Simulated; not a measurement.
(7,0) GaN nanotube: electronic bands.

Method: DFT PBE, plane waves, PAW; relaxation at a fixed period. Settings: stretch 1.06, cutoff 420 eV, 1×1×11 k-mesh, Fermi-Dirac occupations, smearing width 0.05 eV, PAW set soft 2. Values taken over the cell's volume include its vacuum. The program's warnings: stress SCF threshold loose.

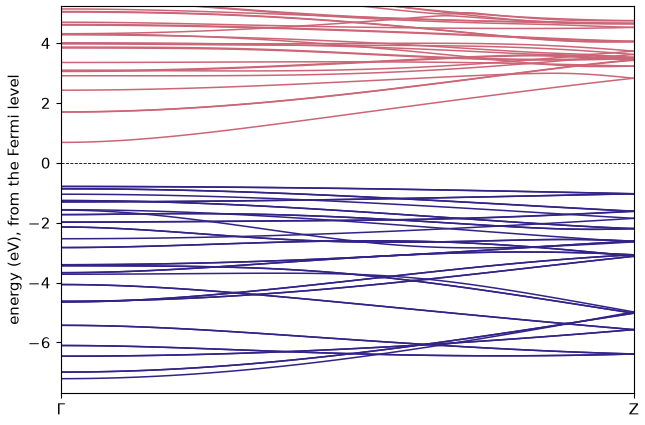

Electronic bands along the path; lines of filled and empty bands in two colours.

**Question.** What are the main numbers here, and why do they look so?

The 252 valence electrons fill 126 bands exactly, which allows a gap. On this path the gap is direct, 1.47 eV, with the valence top at Γ and the conduction bottom at Γ.

The electronic bands at the labelled points (eV, zero at the Fermi level; v1 is the highest filled band, c1 the lowest empty one):

```tsv
point	v4	v3	v2	v1	c1	c2	c3	c4
Γ	-0.87	-0.87	-0.79	-0.79	0.68	1.69	1.70	2.43
Z	-1.04	-1.04	-1.03	-1.03	2.82	2.82	3.23	3.23
```

The run (relaxation of atoms and bands, PBE, GaN, 28 atoms, k-mesh 1×1×11, cutoff 420 eV) took 16 min on 4 threads of Arm Neoverse N1, shared host.

[Logs are printed without paths, hosts, clocks, repeated set-up lines and the standing remarks that a program may print on its own settings, such as how far it seeks lower states.]

[Hosts, paths, dates, database ids (printed as entryN), source tags and the programs' standing remarks are cut or masked in the printed files.]
